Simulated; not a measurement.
# Si$_{4}$H$_{9}$Cl: molecular dynamics (part 1 of 3)

Si$_{4}$H$_{9}$Cl, computed with RKS PBE0/STO-3G.

It belongs to a series of runs on one base structure; here: dynamics from the start. Figures and captions count atoms from 1; the log counts them from 0 in places.

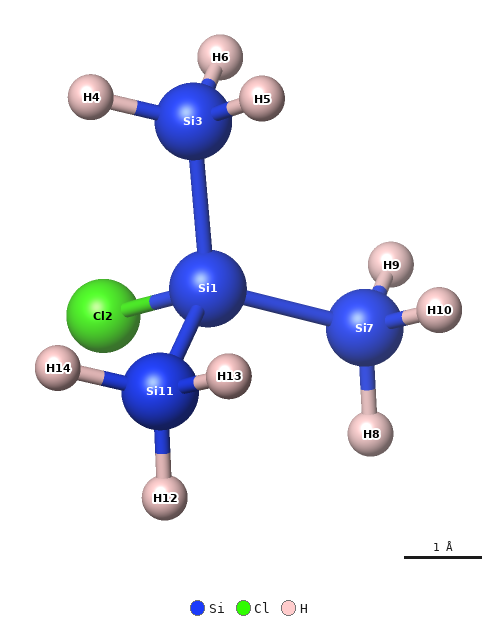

Figure 1. The starting structure (ball-and-stick view, seen at a tilt; atoms are numbered from 1 in the order of the input).

### Results in brief

```tsv
quantity	value
outcome	finished
mean temperature over the second half	214 K
trajectory	100 steps, 50 fs
ensemble	nvt_langevin
temperature in the input	400.0 K
time step	0.5 fs
potential energy (last step)	−43664.0654 eV
mean-field energy (last step)	−43664.0654 eV
largest force (length of the vector) (last step)	1.163 eV/Å
hardware	1 thread of Intel Xeon (Sapphire Rapids), 16 GiB of memory available, shared host
wall time	4.9 min
peak memory	0.17 GiB
```

### Notes

So short a trajectory is not equilibrated. The logged temperature at the start can lie below the typed one, since it is counted over all degrees of freedom. The mean temperature stays far from the 400 K of the thermostat over the second half: the run isn't equilibrated.

### Input
```yaml
crystal:
  periodic: [false, false, false]
  atoms:
    - { symbol: Si, position_ang: [0.00975, -0.05713, -0.088806] }
    - { symbol: Cl, position_ang: [0.050759, -0.301807, 2.027564] }
    - { symbol: Si, position_ang: [2.160941, 0.061886, -0.763047] }
    - { symbol: H, position_ang: [2.881522, -1.139361, -0.417279] }
    - { symbol: H, position_ang: [2.196078, 0.214113, -2.198791] }
    - { symbol: H, position_ang: [2.828952, 1.195609, -0.171136] }
    - { symbol: Si, position_ang: [-1.119979, 1.85522, -0.492278] }
    - { symbol: H, position_ang: [-2.471699, 1.776254, 0.006017] }
    - { symbol: H, position_ang: [-0.461275, 2.985082, 0.117106] }
    - { symbol: H, position_ang: [-1.174848, 2.077432, -1.918233] }
    - { symbol: Si, position_ang: [-1.047463, -1.868141, -0.924772] }
    - { symbol: H, position_ang: [-2.39639, -1.962078, -0.420088] }
    - { symbol: H, position_ang: [-1.108643, -1.755892, -2.363741] }
    - { symbol: H, position_ang: [-0.338306, -3.081087, -0.595016] }
basis:
  gaussian: { orbitals: STO-3G }
hamiltonian:
  xc: pbe0
md:
  timestep: 0.5
  n_steps: 100
  ensemble: nvt_langevin
  temperature: 400.0
  initial_velocities: maxwell_boltzmann
  seed: 83961
  friction: 0.005
```

Launch command:
```bash
dft run input.yaml --threads 1 --pin off --max-ram 2048MiB --backend cpu --events-out ev --progress --plain --runs-dir out
```

### Log
```
Engine: dft, x86_64-unknown-linux-gnu
Functional definition: PBE0
  parameter a = 0.25
  parameter kappa = 0.804
  parameter beta = 0.06672455060314922
  exchange = (1 - a)*pbe_x(kappa = kappa, mu = beta*pi^2/3) + a*exact_x
  correlation = pbe_c(beta = beta)
688 factors; integrals over basis functions are off by at most 1.0e-5 eV
mean field evaluation 1: about -43661.7759 eV, gradient 2.5e1 eV
mean field evaluation 2: about -43662.7345 eV, gradient 2.0e1 eV
mean field evaluation 4: about -43664.3363 eV, gradient 3.6e-1 eV
mean field evaluation 8: about -43664.3070 eV, gradient 4.5e-3 eV
mean field -43664.30702719 eV, -1604.6336865188 hartree, gradient 4.6e-5 eV, S^2 0.000000; 0 other end points of the search recorded, 0 dependent functions left out
the calculation of the forces begins
reference -43664.30704766 eV, -1604.6336872711 hartree; 41, 41 occupied and 13, 13 virtual orbitals, 688 factors
md step     0: t =     0.00 fs  T =   371.4 K  F+E_penalty+E_count = -43664.30702719 eV  E_kin = 0.672152 eV  (19 SCF iters)
these checks for a lower state are left out or cut short: starts, cluster_reference, orbital_swaps, neighbouring_geometries, increment
688 factors; integrals over basis functions are off by at most 1.1e-5 eV
mean field evaluation 16: about -43664.2957 eV, gradient 2.4e-5 eV
mean field -43664.29572657 eV, -1604.6332712289 hartree, gradient 2.9e-5 eV, S^2 0.000000; 0 other end points of the search recorded, 0 dependent functions left out
the calculation of the forces begins
reference -43664.29574707 eV, -1604.6332719821 hartree; 41, 41 occupied and 13, 13 virtual orbitals, 688 factors
md step     1: t =     0.50 fs  T =   362.1 K  F+E_penalty+E_count = -43664.29572657 eV  E_kin = 0.655245 eV  (20 SCF iters)
[... from here on the SCF iterations and repeated set-up lines of each step are left out, up to the last step ...]
md step     2: t =     1.00 fs  T =   352.1 K  F+E_penalty+E_count = -43664.26371628 eV  E_kin = 0.637151 eV  (20 SCF iters)
md step     3: t =     1.50 fs  T =   327.1 K  F+E_penalty+E_count = -43664.21763729 eV  E_kin = 0.591916 eV  (21 SCF iters)
md step     4: t =     2.00 fs  T =   301.2 K  F+E_penalty+E_count = -43664.16493795 eV  E_kin = 0.545007 eV  (20 SCF iters)
md step     5: t =     2.50 fs  T =   288.5 K  F+E_penalty+E_count = -43664.11147386 eV  E_kin = 0.522067 eV  (20 SCF iters)
md step     6: t =     3.00 fs  T =   277.1 K  F+E_penalty+E_count = -43664.06328501 eV  E_kin = 0.501390 eV  (17 SCF iters)
md step     7: t =     3.50 fs  T =   256.5 K  F+E_penalty+E_count = -43664.02547379 eV  E_kin = 0.464145 eV  (18 SCF iters)
md step     8: t =     4.00 fs  T =   241.8 K  F+E_penalty+E_count = -43664.00057082 eV  E_kin = 0.437642 eV  (18 SCF iters)
md step     9: t =     4.50 fs  T =   228.2 K  F+E_penalty+E_count = -43663.98946550 eV  E_kin = 0.412912 eV  (18 SCF iters)
md step    10: t =     5.00 fs  T =   220.0 K  F+E_penalty+E_count = -43663.99004403 eV  E_kin = 0.398131 eV  (18 SCF iters)
md step    11: t =     5.50 fs  T =   230.8 K  F+E_penalty+E_count = -43663.99659592 eV  E_kin = 0.417656 eV  (21 SCF iters)
md step    12: t =     6.00 fs  T =   238.6 K  F+E_penalty+E_count = -43664.00398694 eV  E_kin = 0.431794 eV  (21 SCF iters)
md step    13: t =     6.50 fs  T =   228.3 K  F+E_penalty+E_count = -43664.00619355 eV  E_kin = 0.413208 eV  (21 SCF iters)
md step    14: t =     7.00 fs  T =   223.8 K  F+E_penalty+E_count = -43663.99843562 eV  E_kin = 0.404960 eV  (21 SCF iters)
md step    15: t =     7.50 fs  T =   207.2 K  F+E_penalty+E_count = -43663.97858574 eV  E_kin = 0.375037 eV  (21 SCF iters)
md step    16: t =     8.00 fs  T =   182.8 K  F+E_penalty+E_count = -43663.94945958 eV  E_kin = 0.330747 eV  (21 SCF iters)
md step    17: t =     8.50 fs  T =   167.9 K  F+E_penalty+E_count = -43663.91688585 eV  E_kin = 0.303858 eV  (18 SCF iters)
md step    18: t =     9.00 fs  T =   149.6 K  F+E_penalty+E_count = -43663.88777409 eV  E_kin = 0.270808 eV  (18 SCF iters)
md step    19: t =     9.50 fs  T =   134.4 K  F+E_penalty+E_count = -43663.87047662 eV  E_kin = 0.243295 eV  (21 SCF iters)
md step    20: t =    10.00 fs  T =   144.2 K  F+E_penalty+E_count = -43663.87149195 eV  E_kin = 0.260883 eV  (18 SCF iters)
md step    21: t =    10.50 fs  T =   157.6 K  F+E_penalty+E_count = -43663.89293483 eV  E_kin = 0.285227 eV  (17 SCF iters)
md step    22: t =    11.00 fs  T =   181.5 K  F+E_penalty+E_count = -43663.93335525 eV  E_kin = 0.328463 eV  (18 SCF iters)
md step    23: t =    11.50 fs  T =   210.8 K  F+E_penalty+E_count = -43663.98511077 eV  E_kin = 0.381407 eV  (18 SCF iters)
md step    24: t =    12.00 fs  T =   250.4 K  F+E_penalty+E_count = -43664.03802609 eV  E_kin = 0.453044 eV  (21 SCF iters)
md step    25: t =    12.50 fs  T =   277.0 K  F+E_penalty+E_count = -43664.08239705 eV  E_kin = 0.501187 eV  (21 SCF iters)
md step    26: t =    13.00 fs  T =   285.6 K  F+E_penalty+E_count = -43664.11102122 eV  E_kin = 0.516787 eV  (21 SCF iters)
md step    27: t =    13.50 fs  T =   294.3 K  F+E_penalty+E_count = -43664.12282584 eV  E_kin = 0.532665 eV  (21 SCF iters)
md step    28: t =    14.00 fs  T =   290.8 K  F+E_penalty+E_count = -43664.11983635 eV  E_kin = 0.526270 eV  (21 SCF iters)
md step    29: t =    14.50 fs  T =   281.2 K  F+E_penalty+E_count = -43664.10637863 eV  E_kin = 0.508935 eV  (21 SCF iters)
md step    30: t =    15.00 fs  T =   270.5 K  F+E_penalty+E_count = -43664.08776859 eV  E_kin = 0.489443 eV  (21 SCF iters)
md step    31: t =    15.50 fs  T =   260.9 K  F+E_penalty+E_count = -43664.06886333 eV  E_kin = 0.472198 eV  (21 SCF iters)
md step    32: t =    16.00 fs  T =   255.5 K  F+E_penalty+E_count = -43664.05351946 eV  E_kin = 0.462318 eV  (18 SCF iters)
md step    33: t =    16.50 fs  T =   248.0 K  F+E_penalty+E_count = -43664.04499776 eV  E_kin = 0.448752 eV  (18 SCF iters)
md step    34: t =    17.00 fs  T =   245.0 K  F+E_penalty+E_count = -43664.04439492 eV  E_kin = 0.443282 eV  (18 SCF iters)
md step    35: t =    17.50 fs  T =   266.1 K  F+E_penalty+E_count = -43664.05152005 eV  E_kin = 0.481629 eV  (18 SCF iters)
md step    36: t =    18.00 fs  T =   269.5 K  F+E_penalty+E_count = -43664.06406651 eV  E_kin = 0.487652 eV  (21 SCF iters)
md step    37: t =    18.50 fs  T =   266.9 K  F+E_penalty+E_count = -43664.07637602 eV  E_kin = 0.483062 eV  (21 SCF iters)
md step    38: t =    19.00 fs  T =   292.8 K  F+E_penalty+E_count = -43664.08135570 eV  E_kin = 0.529867 eV  (21 SCF iters)
md step    39: t =    19.50 fs  T =   282.2 K  F+E_penalty+E_count = -43664.07270149 eV  E_kin = 0.510738 eV  (19 SCF iters)
md step    40: t =    20.00 fs  T =   262.4 K  F+E_penalty+E_count = -43664.04835012 eV  E_kin = 0.474803 eV  (19 SCF iters)
md step    41: t =    20.50 fs  T =   249.0 K  F+E_penalty+E_count = -43664.00918309 eV  E_kin = 0.450629 eV  (21 SCF iters)
md step    42: t =    21.00 fs  T =   214.0 K  F+E_penalty+E_count = -43663.96001296 eV  E_kin = 0.387331 eV  (19 SCF iters)
md step    43: t =    21.50 fs  T =   181.9 K  F+E_penalty+E_count = -43663.91013860 eV  E_kin = 0.329135 eV  (21 SCF iters)
md step    44: t =    22.00 fs  T =   156.2 K  F+E_penalty+E_count = -43663.86977859 eV  E_kin = 0.282733 eV  (18 SCF iters)
md step    45: t =    22.50 fs  T =   146.3 K  F+E_penalty+E_count = -43663.84604301 eV  E_kin = 0.264683 eV  (18 SCF iters)
md step    46: t =    23.00 fs  T =   139.9 K  F+E_penalty+E_count = -43663.84149036 eV  E_kin = 0.253132 eV  (18 SCF iters)
md step    47: t =    23.50 fs  T =   141.1 K  F+E_penalty+E_count = -43663.85586675 eV  E_kin = 0.255402 eV  (18 SCF iters)
md step    48: t =    24.00 fs  T =   164.2 K  F+E_penalty+E_count = -43663.88664905 eV  E_kin = 0.297098 eV  (18 SCF iters)
md step    49: t =    24.50 fs  T =   184.7 K  F+E_penalty+E_count = -43663.92689175 eV  E_kin = 0.334165 eV  (18 SCF iters)
md step    50: t =    25.00 fs  T =   195.6 K  F+E_penalty+E_count = -43663.96727285 eV  E_kin = 0.353886 eV  (21 SCF iters)
md step    51: t =    25.50 fs  T =   217.5 K  F+E_penalty+E_count = -43664.00034803 eV  E_kin = 0.393525 eV  (21 SCF iters)
md step    52: t =    26.00 fs  T =   231.4 K  F+E_penalty+E_count = -43664.02150489 eV  E_kin = 0.418717 eV  (21 SCF iters)
md step    53: t =    26.50 fs  T =   246.2 K  F+E_penalty+E_count = -43664.03027695 eV  E_kin = 0.445516 eV  (21 SCF iters)
md step    54: t =    27.00 fs  T =   245.8 K  F+E_penalty+E_count = -43664.02807383 eV  E_kin = 0.444826 eV  (21 SCF iters)
md step    55: t =    27.50 fs  T =   246.8 K  F+E_penalty+E_count = -43664.02003873 eV  E_kin = 0.446703 eV  (21 SCF iters)
md step    56: t =    28.00 fs  T =   237.6 K  F+E_penalty+E_count = -43664.01212223 eV  E_kin = 0.429950 eV  (18 SCF iters)
md step    57: t =    28.50 fs  T =   225.1 K  F+E_penalty+E_count = -43664.00831848 eV  E_kin = 0.407314 eV  (18 SCF iters)
md step    58: t =    29.00 fs  T =   219.9 K  F+E_penalty+E_count = -43664.01460069 eV  E_kin = 0.397877 eV  (18 SCF iters)
md step    59: t =    29.50 fs  T =   225.4 K  F+E_penalty+E_count = -43664.03444084 eV  E_kin = 0.407881 eV  (18 SCF iters)
md step    60: t =    30.00 fs  T =   234.6 K  F+E_penalty+E_count = -43664.06663288 eV  E_kin = 0.424519 eV  (18 SCF iters)
md step    61: t =    30.50 fs  T =   253.4 K  F+E_penalty+E_count = -43664.10552229 eV  E_kin = 0.458499 eV  (21 SCF iters)
md step    62: t =    31.00 fs  T =   279.1 K  F+E_penalty+E_count = -43664.14280584 eV  E_kin = 0.505144 eV  (21 SCF iters)
md step    63: t =    31.50 fs  T =   290.9 K  F+E_penalty+E_count = -43664.17135179 eV  E_kin = 0.526424 eV  (21 SCF iters)
md step    64: t =    32.00 fs  T =   298.4 K  F+E_penalty+E_count = -43664.18325348 eV  E_kin = 0.539992 eV  (21 SCF iters)
md step    65: t =    32.50 fs  T =   286.6 K  F+E_penalty+E_count = -43664.17427359 eV  E_kin = 0.518654 eV  (21 SCF iters)
md step    66: t =    33.00 fs  T =   255.6 K  F+E_penalty+E_count = -43664.14591878 eV  E_kin = 0.462566 eV  (21 SCF iters)
md step    67: t =    33.50 fs  T =   234.4 K  F+E_penalty+E_count = -43664.10432932 eV  E_kin = 0.424185 eV  (21 SCF iters)
md step    68: t =    34.00 fs  T =   211.1 K  F+E_penalty+E_count = -43664.05874930 eV  E_kin = 0.382097 eV  (20 SCF iters)
md step    69: t =    34.50 fs  T =   179.7 K  F+E_penalty+E_count = -43664.01894512 eV  E_kin = 0.325131 eV  (18 SCF iters)
md step    70: t =    35.00 fs  T =   171.2 K  F+E_penalty+E_count = -43663.99072432 eV  E_kin = 0.309844 eV  (18 SCF iters)
md step    71: t =    35.50 fs  T =   164.8 K  F+E_penalty+E_count = -43663.97882337 eV  E_kin = 0.298276 eV  (18 SCF iters)
md step    72: t =    36.00 fs  T =   169.0 K  F+E_penalty+E_count = -43663.98407301 eV  E_kin = 0.305905 eV  (17 SCF iters)
md step    73: t =    36.50 fs  T =   174.3 K  F+E_penalty+E_count = -43663.99841687 eV  E_kin = 0.315465 eV  (18 SCF iters)
md step    74: t =    37.00 fs  T =   186.7 K  F+E_penalty+E_count = -43664.01309512 eV  E_kin = 0.337770 eV  (20 SCF iters)
md step    75: t =    37.50 fs  T =   193.1 K  F+E_penalty+E_count = -43664.02037603 eV  E_kin = 0.349446 eV  (20 SCF iters)
md step    76: t =    38.00 fs  T =   190.4 K  F+E_penalty+E_count = -43664.01555039 eV  E_kin = 0.344613 eV  (20 SCF iters)
md step    77: t =    38.50 fs  T =   179.6 K  F+E_penalty+E_count = -43663.99782761 eV  E_kin = 0.324953 eV  (20 SCF iters)
md step    78: t =    39.00 fs  T =   170.1 K  F+E_penalty+E_count = -43663.97110715 eV  E_kin = 0.307765 eV  (20 SCF iters)
md step    79: t =    39.50 fs  T =   153.6 K  F+E_penalty+E_count = -43663.94199785 eV  E_kin = 0.278036 eV  (18 SCF iters)
md step    80: t =    40.00 fs  T =   132.5 K  F+E_penalty+E_count = -43663.91683055 eV  E_kin = 0.239796 eV  (18 SCF iters)
md step    81: t =    40.50 fs  T =   124.4 K  F+E_penalty+E_count = -43663.90085612 eV  E_kin = 0.225127 eV  (18 SCF iters)
md step    82: t =    41.00 fs  T =   124.9 K  F+E_penalty+E_count = -43663.89699831 eV  E_kin = 0.225954 eV  (18 SCF iters)
md step    83: t =    41.50 fs  T =   140.6 K  F+E_penalty+E_count = -43663.90911465 eV  E_kin = 0.254416 eV  (18 SCF iters)
md step    84: t =    42.00 fs  T =   158.3 K  F+E_penalty+E_count = -43663.93691746 eV  E_kin = 0.286547 eV  (18 SCF iters)
md step    85: t =    42.50 fs  T =   178.1 K  F+E_penalty+E_count = -43663.97319378 eV  E_kin = 0.322230 eV  (17 SCF iters)
md step    86: t =    43.00 fs  T =   197.5 K  F+E_penalty+E_count = -43664.01042250 eV  E_kin = 0.357319 eV  (21 SCF iters)
md step    87: t =    43.50 fs  T =   220.9 K  F+E_penalty+E_count = -43664.04385016 eV  E_kin = 0.399805 eV  (21 SCF iters)
md step    88: t =    44.00 fs  T =   239.7 K  F+E_penalty+E_count = -43664.06964332 eV  E_kin = 0.433759 eV  (21 SCF iters)
md step    89: t =    44.50 fs  T =   243.5 K  F+E_penalty+E_count = -43664.08319851 eV  E_kin = 0.440576 eV  (21 SCF iters)
md step    90: t =    45.00 fs  T =   234.3 K  F+E_penalty+E_count = -43664.08254641 eV  E_kin = 0.424066 eV  (21 SCF iters)
md step    91: t =    45.50 fs  T =   232.5 K  F+E_penalty+E_count = -43664.07134152 eV  E_kin = 0.420725 eV  (21 SCF iters)
md step    92: t =    46.00 fs  T =   225.9 K  F+E_penalty+E_count = -43664.05476567 eV  E_kin = 0.408791 eV  (21 SCF iters)
md step    93: t =    46.50 fs  T =   220.8 K  F+E_penalty+E_count = -43664.03632531 eV  E_kin = 0.399625 eV  (21 SCF iters)
md step    94: t =    47.00 fs  T =   230.2 K  F+E_penalty+E_count = -43664.02049585 eV  E_kin = 0.416619 eV  (20 SCF iters)
md step    95: t =    47.50 fs  T =   219.2 K  F+E_penalty+E_count = -43664.01134802 eV  E_kin = 0.396629 eV  (20 SCF iters)
md step    96: t =    48.00 fs  T =   227.4 K  F+E_penalty+E_count = -43664.01156054 eV  E_kin = 0.411454 eV  (21 SCF iters)
md step    97: t =    48.50 fs  T =   227.2 K  F+E_penalty+E_count = -43664.02192960 eV  E_kin = 0.411226 eV  (21 SCF iters)
md step    98: t =    49.00 fs  T =   243.9 K  F+E_penalty+E_count = -43664.03937842 eV  E_kin = 0.441307 eV  (21 SCF iters)
md step    99: t =    49.50 fs  T =   252.4 K  F+E_penalty+E_count = -43664.05660158 eV  E_kin = 0.456770 eV  (21 SCF iters)
these checks for a lower state are left out or cut short: starts, cluster_reference, orbital_swaps, neighbouring_geometries, increment
689 factors; integrals over basis functions are off by at most 2.2e-5 eV
mean field evaluation 608: about -43664.0654 eV, gradient 2.0e-5 eV
mean field -43664.06542536 eV, -1604.6248078153 hartree, gradient 2.0e-5 eV, S^2 0.000000; 0 other end points of the search recorded, 0 dependent functions left out
the calculation of the forces begins
reference -43664.06544578 eV, -1604.6248085658 hartree; 41, 41 occupied and 13, 13 virtual orbitals, 689 factors
689 factors; integrals over basis functions are off by at most 2.2e-5 eV
mean field -43664.06542536 eV, -1604.6248078153 hartree, gradient 2.0e-5 eV, S^2 0.000000; 1 other end points of the search recorded, 0 dependent functions left out
the calculation of the forces begins
reference -43664.06544578 eV, -1604.6248085658 hartree; 41, 41 occupied and 13, 13 virtual orbitals, 689 factors
md step   100: t =    50.00 fs  T =   253.3 K  F+E_penalty+E_count = -43664.06542536 eV  E_kin = 0.458454 eV  (21 SCF iters)
```

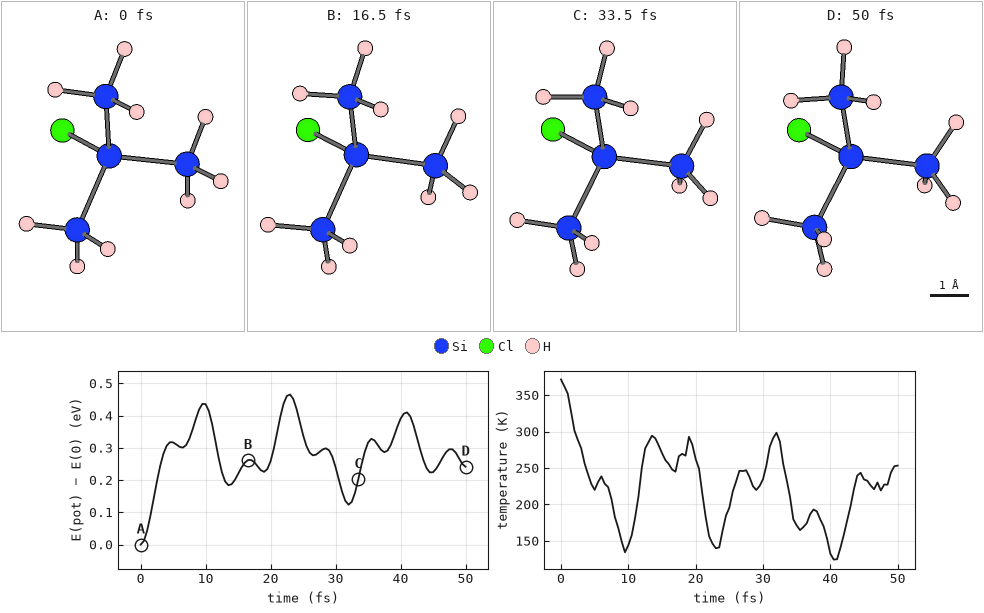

Figure 2. Frames of the molecular dynamics (ball-and-stick, seen at a tilt) above the curves, on which the letters mark them. The trajectory kept here has 101 frames over 50 fs. The temperature starts at 371 K, ranges from 124 to 371 K and averages 214 K over the second half. The potential energy ends 0.242 eV above its first value. After an unweighted best fit of the last frame on the first, the root-mean-square displacement is 0.41 Å, and H10 has moved furthest (0.68 Å).
